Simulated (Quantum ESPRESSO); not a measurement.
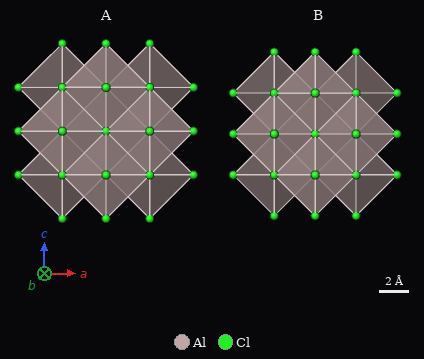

Two geometries of a crystal of AlCl (a generated structure, set up in Fm-3m), drawn at one scale. One is the start of a relaxation, the other its converged end. A polyhedral model of the conventional cell (4 times the calculation's cell), seen along the b axis. Lengths and directions refer to the drawn axes.

These are results of Kohn-Sham DFT of a periodic cell, PBE, GBRV 1.5 PBE (Quantum ESPRESSO), not measurements. (plane-wave cutoff 612.3 eV; k-point mesh 8 × 8 × 8; occupations fermi-dirac; smearing width 0.05 eV; no spin polarisation)

**Which one is relaxed?**

Structure A is the relaxed one. The run lets cell and atoms move. No atom moves by more than 0.005 Å relative to the cell. The volume changes by +22.2 %, with a = b = c 5.697 → 6.091 Å (+6.9 %). Near-neighbour distances that change, for instance: Al–Cl 2.849 → 3.046 Å. The space group stays Fm-3m (No. 225). The energy falls by 78.1 meV per atom in 6 geometry steps. All forces vanish by symmetry, so only the cell relaxes. The pressure goes from 5.65 to 0.00 GPa. The run took 2.9 min on 1 thread of Arm Neoverse N1, with other jobs on the host, peak memory 0.21 GiB.

Quantum ESPRESSO was version 7.5.
